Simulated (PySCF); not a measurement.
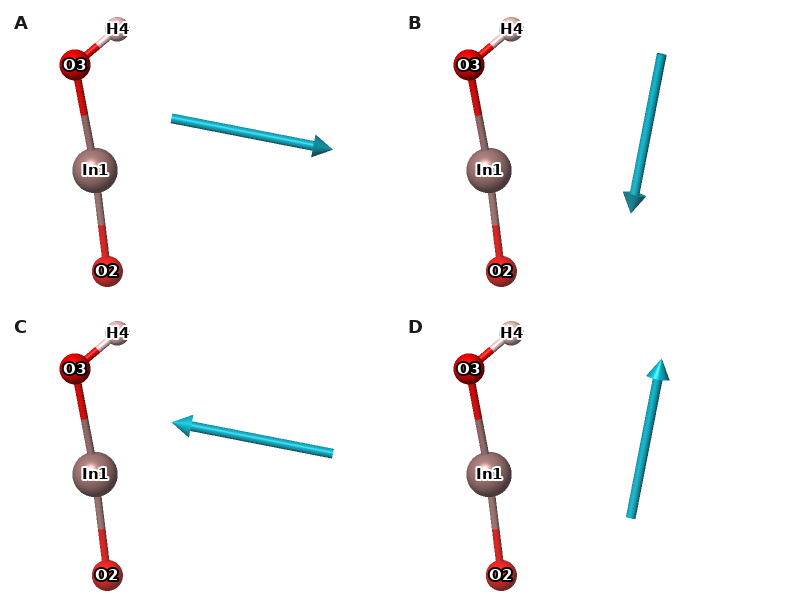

The same molecule four times, each with an arrow. The computed structure is the end point of a PBE0/def2-TZVP with core potentials optimisation. Level of theory: RKS-based PBE0, In def2-TZVP with ECP28, O def2-TZVP, H def2-TZVP; scalar-relativistic core potentials; density fitting (PySCF 2.14.0).

Which arrow points along the dipole moment, from the negative to the positive end?

D. The dipole moment is 4.21 D; it points from the side of O2 to the side of H4 (the outermost atoms at the two ends).

The PySCF run behind this (4 atoms in its input) took 30 s on 4 threads (processor not recorded).
